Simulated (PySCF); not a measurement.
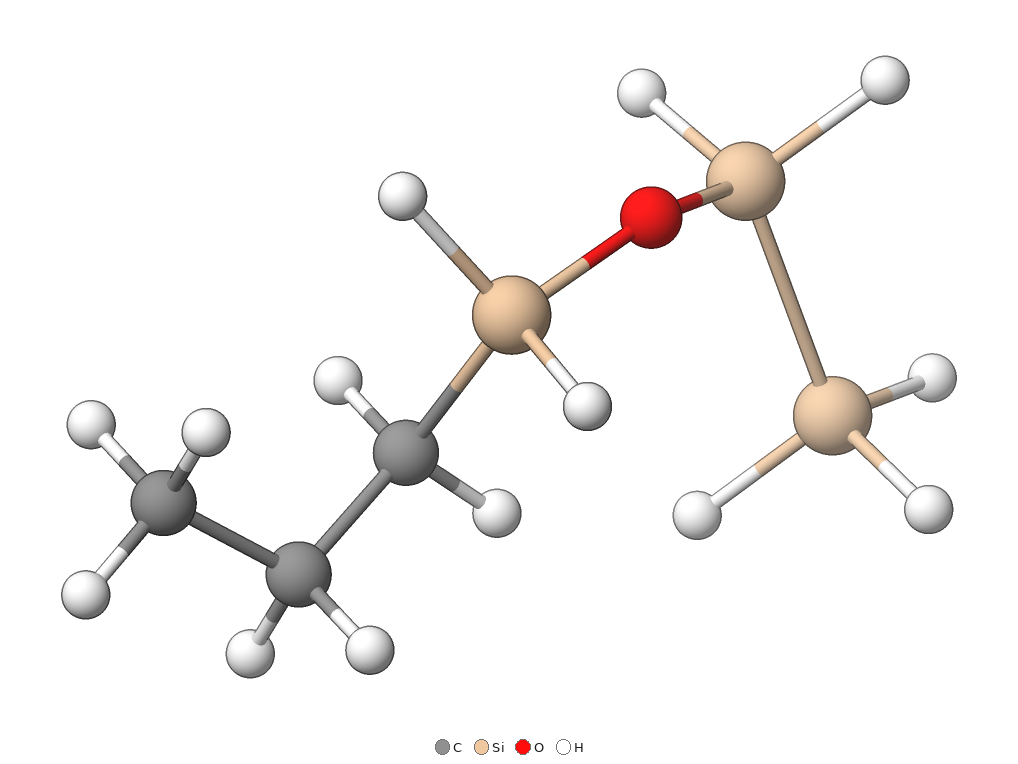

Ball-and-stick drawing of a structure.

Computed geometry: PBE0-D3(BJ)/def2-SVP optimisation. No frequency run is at hand to confirm it as a minimum.

What does the picture show?

Formula C3H14OSi3. SMILES: `CCC[SiH2]O[SiH2][SiH3]`. It has no ring. Among its groups: Si–H bond, Si–O bond. The point group is C1. Coordination: 3 C tetrahedral; 3 Si tetrahedral; 1 O bent.

Cost: the PBE0-D3(BJ)/def2-SVP geometry optimisation behind this (21 atoms in its input) took 3.8 min (wall time) on one thread of Arm Neoverse V1, with a peak memory of 0.77 GiB. The host was shared, so the time is rough.
